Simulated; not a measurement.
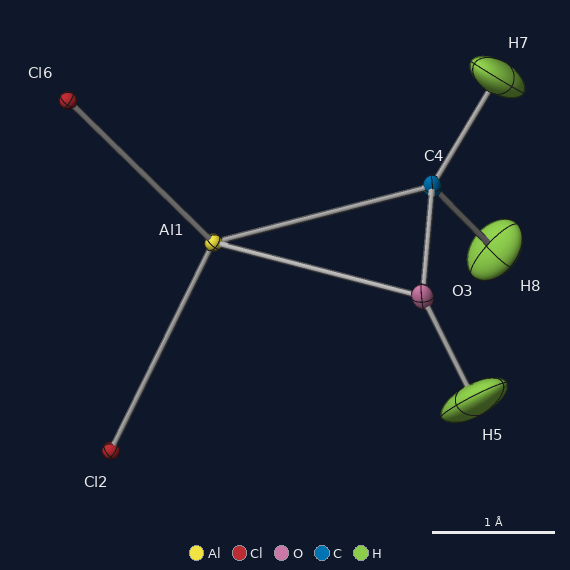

Displacement ellipsoids at the 50 % level, from the internal vibrations of the free molecule (harmonic, no overall translation or rotation; no half-axis is drawn under 0.075 Å). Vibrations computed with RKS PBE0-D4/def2-TZVP. Temperature: 100 K.

Question. Which atom moves most?

Answer. H5, with U_eq = 0.0275 Å².

Question. Does H5 move more along its bond or across it?

Answer. Across it: the root-mean-square amplitude is 0.096 Å along the bond and up to 0.231 Å across, since bending and torsion are softer than stretching.

Give the displacement parameters, one line for each set of equivalent atoms.

```
atom  U_eq (Å²)   rms amplitudes (Å)
 Al1     0.0017  0.037, 0.039, 0.049
 Cl2     0.0012  0.019, 0.038, 0.042
  O3     0.0035  0.030, 0.059, 0.079
  C4     0.0030  0.038, 0.051, 0.071
  H5     0.0275  0.085, 0.147, 0.231
 Cl6     0.0012  0.020, 0.037, 0.041
  H7     0.0204  0.089, 0.138, 0.185
  H8     0.0207  0.089, 0.142, 0.184
```

Cost: the PBE0-D4/def2-TZVP vibrational analysis behind this (8 atoms in its input) took 2.1 min of wall time on 4 threads of Arm Neoverse V1. Launch command: `dft run in.yaml --threads 4 --pin off --events-out ev --progress --plain --max-ram 9574MiB`. The host was shared, so the time is rough. The program was a development build.
